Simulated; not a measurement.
A series of calculations on BH5O

### Relaxation

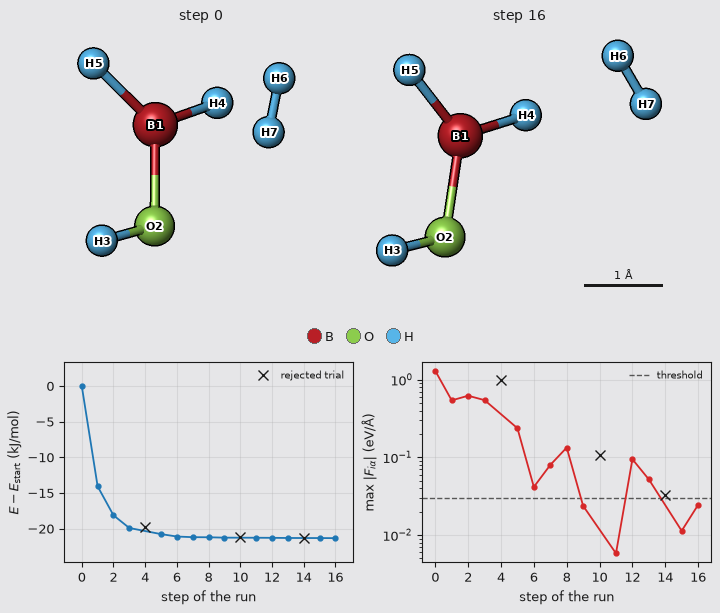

First and last geometry of a relaxation of BH5O, with the history of the run. The picture is a ball-and-stick view, seen from a free direction.

The run was meant to prepare an end point of a later path (reaction) calculation, from a guessed geometry; whether the relaxed structure still is that end point isn't judged here.

Computed with RKS B3LYP/def2-SVPD.

The input:
```yaml
crystal:
  periodic: [false, false, false]
  atoms:
    - { symbol: B, position_ang: [-0.047255, -0.230124, 0.166783] }
    - { symbol: O, position_ang: [-0.028531, -0.476828, 1.524362] }
    - { symbol: H, position_ang: [-0.903806, -0.535303, 1.923416] }
    - { symbol: H, position_ang: [1.014332, -0.192384, -0.391785] }
    - { symbol: H, position_ang: [-1.095657, -0.113271, -0.41599] }
    - { symbol: H, position_ang: [0.085526, 2.132154, 0.54421] }
    - { symbol: H, position_ang: [0.18709, 1.696557, 1.104604] }
basis:
  gaussian: { orbitals: def2-SVPD }
hamiltonian:
  xc: b3lyp
relax:
  f_tol: 0.03
  max_steps: 50
```

Command:
```bash
dft run input.yaml --threads 2 --pin off --max-ram 3072MiB --backend cpu --events-out ev --progress --plain --runs-dir out
```

**Read the history and describe the run.**

It converged. The largest move after the best rigid fit is that of H7, 0.89 Å. By element the largest moves are H 0.89 Å, O 0.47 Å, B 0.25 Å. Some distances before and after: H6–H7 0.717 → 0.760 Å, B1–O2 1.380 → 1.352 Å. The energy falls by 21.3 kJ/mol in 13 accepted moves (16 points after the start). The largest force component goes from 1.3 to 0.024 eV/Å. The line search rejected the trial steps at points 4, 10, 14 of the run, counted from 0. The forces were under the threshold at step 9 (counted from 0), but the run went on from there. The run took 12 s on 2 threads of AMD EPYC 7B13 (Zen 3), with other jobs on the host, peak memory 0.15 GiB.

### Relaxation

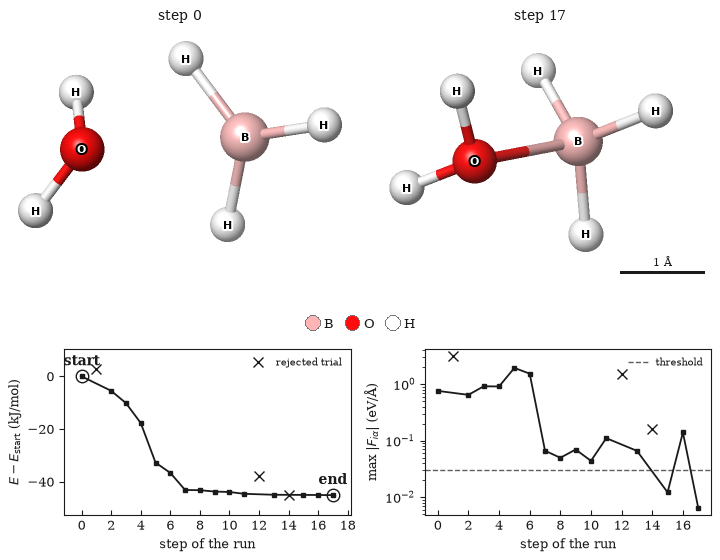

First and last geometry of a relaxation of BH5O, with the history of the run. The picture is a ball-and-stick view, seen at a tilt.

The run was meant to prepare an end point of a later path (reaction) calculation, from a guessed geometry; whether the relaxed structure still is that end point isn't judged here.

Computed with RKS B3LYP/def2-SVPD. (no spin polarisation; force threshold 0.03 eV/Å; at most 50 steps)

Q: Did the run converge, and what did it change?

A: It converged. The atom that moves furthest after the best rigid fit is an H atom (0.79 Å). Largest moves by element: H 0.79 Å, O 0.57 Å, B 0.36 Å. Near-neighbour distances that change, for instance: B–O 2.602 → 1.723 Å, B–H 1.197 → 1.216 Å, H–O 0.984 → 0.967 Å. New bonds form, among them: B–O (2.60 → 1.72 Å). Among the angles between lasting bonds that change: H–B–H 121.2° → 116.2°, H–B–H 119.6° → 115.7°, H–B–H 119.0° → 115.7°. After 14 accepted moves (17 points after the start) the energy has fallen by 45.0 kJ/mol. The largest force component goes from 0.76 to 0.0065 eV/Å. The line search rejected the trial steps at points 1, 12, 14 of the run, counted from 0. The forces were under the threshold at step 15 (counted from 0), but the run went on from there. The run took 14 s on 2 threads of AMD EPYC 7B13 (Zen 3), with other jobs on the host, peak memory 0.15 GiB.

### Path

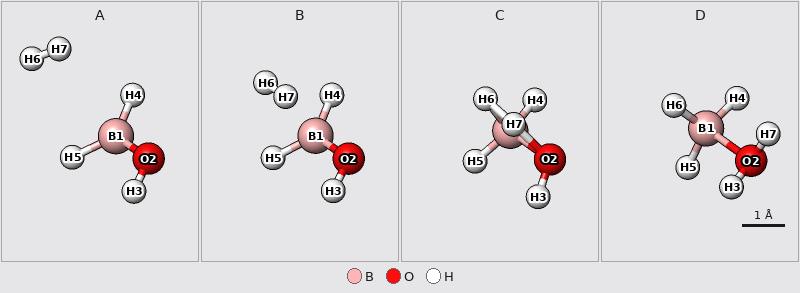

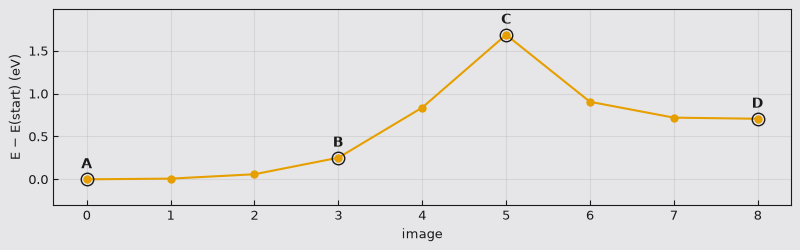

A nudged-elastic-band calculation for BH₅O, made up at the start of BH3O and H$_{2}$. Images are numbered from 0 (start) to 8 (end). Frames A to D are images 0, 3, 5, 8. The picture is a ball-and-stick view, seen from a free direction.

These are results of an electronic-structure code, RKS B3LYP/def2-SVPD, not measurements. Set-up: 7 movable images; climbing image; force threshold 0.05 eV/Å; iteration limit 60; starting path through a guess of the saddle point.

**Read off the barrier and say what moves.**

Forward barrier 1.69 eV, backward barrier 0.98 eV, with image 5 at the top; the reaction energy is +0.71 eV. Breaking: H6–H7 (0.76 → 1.03 at the top → 2.56 Å). Forming: B1–H6 (3.18 → 1.35 at the top → 1.22 Å), O2–H7 (3.54 → 1.27 at the top → 0.97 Å). The band converged in 11 iterations. The largest component of the band force went from 4.3 to 0.035 eV/Å. The climbing image converged on the top of the path. Its vibrational analysis gives one imaginary mode (1404i cm⁻¹), as a transition state must have.

Limits of the set-up: the start holds two separate molecules, 3.1 Å apart at their closest, whose relative position is a soft coordinate and is computed without a dispersion correction.

The run took 57 s on 2 threads of AMD EPYC 7B13 (Zen 3) (shared host), peak memory 0.15 GiB.
